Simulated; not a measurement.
## Electronic structure of Hf$_{2}$O$_{3}$ in real space

The calculation's input:

```
crystal:
  lattice:
    - [5.118, 0.0, 0.0]
    - [0.0, 5.1857, 0.0]
    - [-0.8586630598, 0.0, 5.2138671406]
  atoms:
    - { symbol: Hf, position: [0.2755, 0.0397, 0.208] }
    - { symbol: Hf, position: [0.7245, 0.5397, 0.292] }
    - { symbol: Hf, position: [0.7245, 0.9603, 0.792] }
    - { symbol: Hf, position: [0.2755, 0.4603, 0.708] }
    - { symbol: O, position: [0.5513, 0.2419, 0.5199] }
    - { symbol: O, position: [0.4487, 0.7419, 0.9801] }
    - { symbol: O, position: [0.0742, 0.3316, 0.3467] }
    - { symbol: O, position: [0.9258, 0.8316, 0.1533] }
    - { symbol: O, position: [0.9258, 0.6684, 0.6533] }
    - { symbol: O, position: [0.0742, 0.1684, 0.8467] }
scf:
  occupations: { method: gaussian, width: 0.05 }
output:
  forces: true
  stress: true
  eigenvalues: true
  write_density: true
  write_potential: true
  elf: true
  volumetric_format: npy
hamiltonian:
  xc: pbe
basis:
  ecutwfc: 500
kpoints:
  mp_grid: { grid: [6, 6, 6] }
relax:
  f_tol: 0.005
  max_steps: 120
  cell: { stress_tol: 0.1 }
```

Command:

```sh
dft run input.yaml --threads 4 --pin off --max-ram 8192MiB --backend cpu --events-out ev --progress --plain --runs-dir out
```

Below, planes, directions and counts refer to the conventional cell (a = 4.43 Å, b = 5.24 Å, c = 5.23 Å, α = 90.00°, β = 89.99°, γ = 90.00°).

The fields are those of the relaxed geometry.

Space group P2₁2₁2; a generated structure, not necessarily the stable one.

All numbers below come from DFT PBE, scalar-relativistic, plane waves, PAW.

The density is the valence pseudo-density of a PAW calculation; it isn't the true density close to the nuclei.

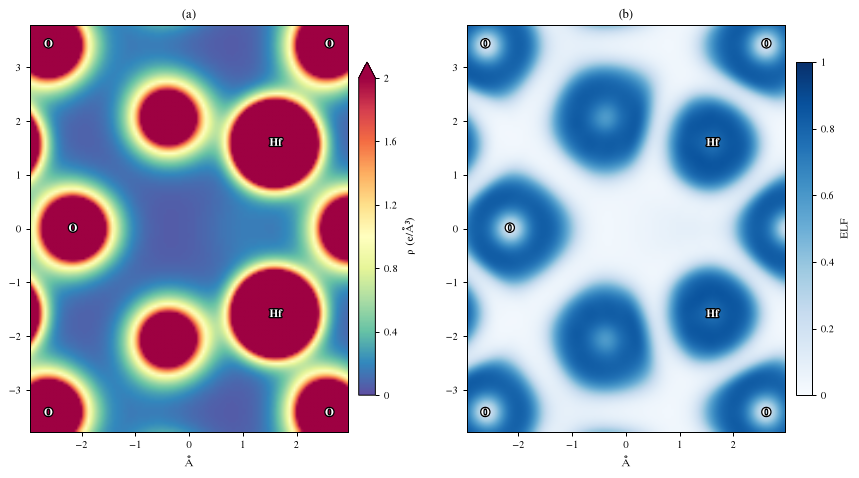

Figure 1. (a) valence electron density; (b) ELF on the (110) plane of the conventional cell.

**Describe what can be read from this map.**

The section cuts through Hf and O sites. Atoms just off the plane (O, 0.3 Å away) can leave unmarked features too. Hf–O (2.10 Å): ρ at the midpoint is about 0.74 e/Å³; the ELF peaks at about 0.85 in the valence shell of O, 0.6 Å from its nucleus, and drops to about 0.20 between the two atoms (no localised pair shows between them). Hf–Hf (3.19 Å): ρ at the midpoint is about 0.16 e/Å³; the ELF is about 0.10 at the midpoint: no localised pair shows between them. Between the atoms the lowest density in this plane is 0.05 e/Å³. The features right at Hf lie inside the PAW spheres, where the map follows smoothed inner orbitals and isn't to be read closely.

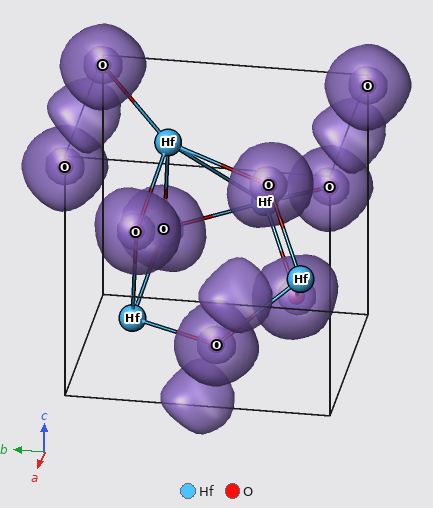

Figure 2. Isosurface of the electron localisation function at 0.7 (purple), seen at an oblique angle. Core shells and regions of very low density are left out. Sticks mark near contacts.

**Where are the electrons localised?**

The ELF exceeds this value in six regions wrapped around O (the valence shell of each) and two pockets between the atoms, centred on no nucleus (multi-centre or interstitial), counted in one cell of 10 atoms. Any copies at cell faces, edges or corners count once. Profiles from the grid: Hf–Hf (3.18 Å): the ELF is about 0.15 at the midpoint (no shared electron pair shows on this line).

Timing: the PBE cell relaxation behind this (10 atoms in its input) took 35 min on 4 threads of AMD EPYC 7571, with a peak memory of 1.4 GiB. The host was shared, so the time is rough. The program was a development build.
